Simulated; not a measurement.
**CH3AlClFS: one change and its effect**

System: CH3AlClFS.
Method of the first run: RKS PBE0-D4/def2-TZVPP.

The geometry comes from this level: PBE0-D4/def2-TZVP. Text and figures count atoms from 1; the logs count them from 0 in places.

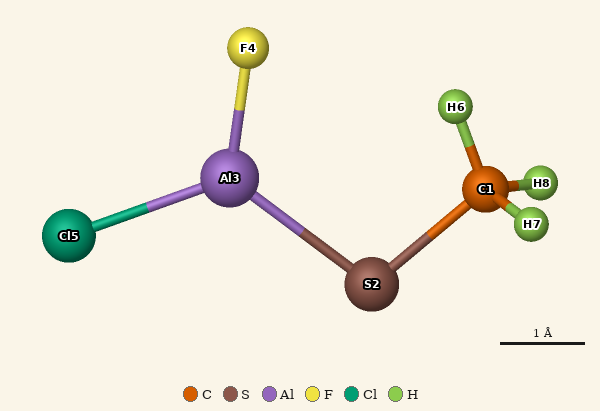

The structure (ball-and-stick view, seen at a tilt; atoms are numbered from 1 in the order of the input). Sticks mark near contacts. Bond lengths as drawn: Al–Cl 2.08 Å, Al–F 1.64 Å, Al–S 2.15 Å, C–H 1.09 Å and C–S 1.83 Å.

### Input file, the first run
```yaml
crystal:
  periodic: [false, false, false]
  atoms:
    - {symbol: C, position_ang: [0.034789, 1.398071, 0.280008]}
    - {symbol: S, position_ang: [-0.499251, 0.366265, -1.131148]}
    - {symbol: Al, position_ang: [-0.046089, -1.600494, -0.404083]}
    - {symbol: F, position_ang: [0.611252, -1.778814, 1.091809]}
    - {symbol: Cl, position_ang: [-0.418574, -3.289550, -1.550471]}
    - {symbol: H, position_ang: [0.427976, 0.798278, 1.098316]}
    - {symbol: H, position_ang: [0.806506, 2.081523, -0.070367]}
    - {symbol: H, position_ang: [-0.824508, 1.967722, 0.630036]}
basis:
  gaussian: {orbitals: def2-TZVPP}
hamiltonian: {xc: pbe0, dispersion: d4}
output: {orbitals: {seedname: orbitals}}
```

Hardware: 4 CPU threads, shared host.

### Output (the first run)
```
Functional definition: PBE0
  parameter a = 0.25
  parameter kappa = 0.804
  parameter beta = 0.06672455060314922
  exchange = (1 - a)*pbe_x(kappa = kappa, mu = beta*pi^2/3) + a*exact_x
  correlation = pbe_c(beta = beta)
1453 factors; their error is unknown
mean field evaluation 1: about -33745.0694 eV, gradient 5.4e1 eV
mean field evaluation 2: about -33739.4976 eV, gradient 7.9e1 eV
mean field evaluation 4: about -33750.6834 eV, gradient 2.9e0 eV
mean field evaluation 8: about -33750.6990 eV, gradient 3.9e-2 eV
mean field evaluation 16: about -33750.7554 eV, gradient 8.1e-5 eV
mean field -33750.75537490 eV, -1240.3173829438 hartree, gradient 8.1e-5 eV, S^2 0.000000; 0 other end points of the search recorded, 0 dependent functions left out
reference -33750.75540657 eV, -1240.3173841077 hartree; 32, 32 occupied and 198, 198 virtual orbitals, 1453 factors
Total energy: -33750.92724466 eV, -1240.3236990409 hartree
```

For the second run the input was changed thus:
```diff
-  gaussian: {orbitals: def2-TZVPP}
+  gaussian: {orbitals: def2-SVP}
```

Predict how the results change.

The total energy of the second run is 349.3 kcal/mol higher, which measures the change of settings and not a stability. The HOMO goes from −7.60 to −7.52 eV. The LUMO goes from −0.91 to −0.73 eV. The basis functions go from 230 to 97.

### Output (the second run)
```
Functional definition: PBE0
  parameter a = 0.25
  parameter kappa = 0.804
  parameter beta = 0.06672455060314922
  exchange = (1 - a)*pbe_x(kappa = kappa, mu = beta*pi^2/3) + a*exact_x
  correlation = pbe_c(beta = beta)
906 factors; integrals over basis functions are off by at most 9.9e-4 eV
mean field evaluation 1: about -33731.1639 eV, gradient 4.6e1 eV
mean field evaluation 2: about -33727.2328 eV, gradient 6.6e1 eV
mean field evaluation 4: about -33735.4541 eV, gradient 2.1e0 eV
mean field evaluation 8: about -33735.6071 eV, gradient 3.5e-1 eV
mean field evaluation 16: about -33735.6074 eV, gradient 2.5e-5 eV
mean field -33735.60742382 eV, -1239.7607060094 hartree, gradient 2.4e-5 eV, S^2 0.000000; 0 other end points of the search recorded, 0 dependent functions left out
reference -33735.60745264 eV, -1239.7607070686 hartree; 32, 32 occupied and 65, 65 virtual orbitals, 906 factors
Total energy: -33735.77929073 eV, -1239.7670220018 hartree
```

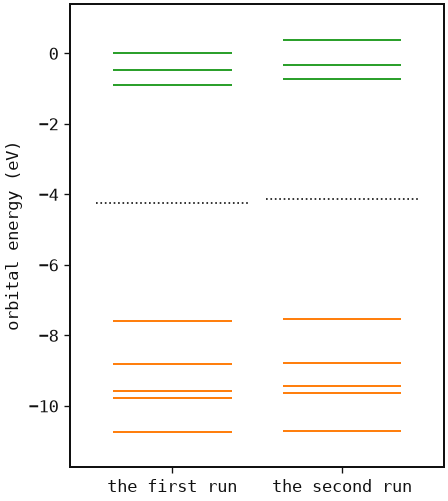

The five highest filled and three lowest empty orbital energies of the two runs; the dotted lines part filled from empty levels. The HOMO–LUMO gap is 6.69 eV in the first run and 6.79 eV in the second run.

### The two runs side by side

```csv
quantity,the first run,the second run
outcome,converged,converged
total energy (hartree),−1240.323699,−1239.767022
HOMO (eV),−7.60,−7.52
LUMO (eV),−0.91,−0.73
basis functions,230,97
wall time (shared host),15 s,1.8 s
```
